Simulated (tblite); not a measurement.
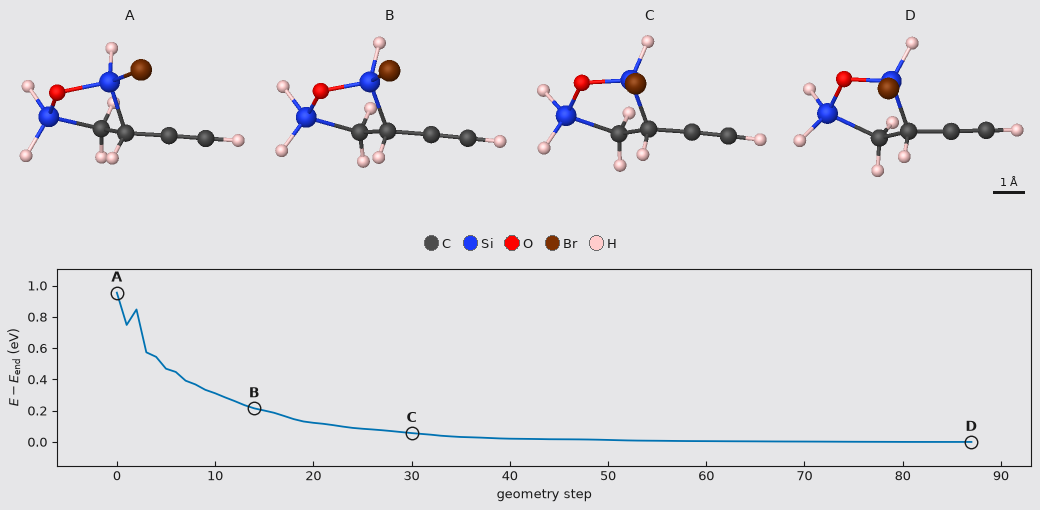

Frames of a relaxation of C$_{4}$H$_{7}$BrOSi$_{2}$, marked on the history of the run. Style: ball-and-stick. Shown from a free direction.

Theory: tblite 0.8.0, GFN2-xTB geometry optimisation, gas phase. 

Describe the path.

After 87 geometry steps the energy has fallen by 0.955 eV. The Br atom moves most after the best rigid fit: 1.27 Å. By element the largest moves are Br 1.27 Å, H 1.00 Å, O 0.76 Å, C 0.45 Å, Si 0.20 Å. Near-neighbour distances that change, for instance: O–Si 1.739 → 1.622 Å, O–Si 1.724 → 1.649 Å, Br–Si 2.229 → 2.199 Å, C–H 1.125 → 1.099 Å. Bond angles that change, for instance: Si–O–Si 99.5° → 119.8°, C–C–Si 96.8° → 106.4°, C–C–Si 99.7° → 108.1°. Among other motions, torsion angles change about C–Si by about 45°, O–Si by about 40°, O–Si by about 25°. From step 0 to 14: an H atom moves most (0.47 Å), energy −0.740 eV. From step 14 to 30: the Br atom moves most (0.62 Å), energy −0.158 eV. From step 30 to 87: an H atom moves most (0.48 Å), energy −0.057 eV.

Cost: the GFN2-xTB geometry optimisation behind this (15 atoms in its input) needed 1.4 s (wall time) on one thread of Arm Neoverse N1, with a peak memory of 0.18 GiB. The host was shared with other jobs.
